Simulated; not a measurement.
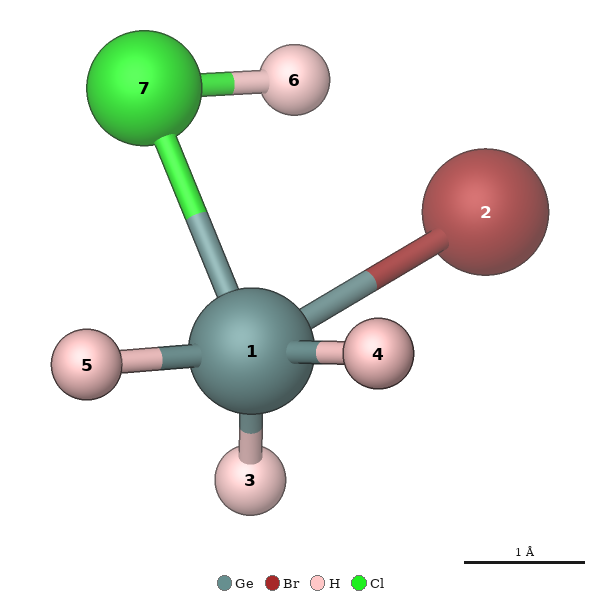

Simulated data, not a measurement (program: the program).

Orthographic view. Atoms fade into the background with distance from the viewer. Geometry: start.

Give the distance matrix in Å.

```tsv
atom	Ge1	Br2	H3	H4	H5	H6	Cl7
Ge1	0.00						
Br2	2.72	0.00					
H3	1.53	3.00	0.00				
H4	1.53	3.00	2.66	0.00			
H5	1.56	4.19	2.46	2.46	0.00		
H6	2.61	1.95	3.36	3.36	3.54	0.00	
Cl7	2.44	3.15	3.42	3.42	2.70	1.41	0.00
```

Time and hardware: the PBE0-D4/def2-SVP run behind this (7 atoms in its input) took 1.7 min on 4 threads of Intel Xeon at 2.5 GHz. The host was shared, and the program was a development build.
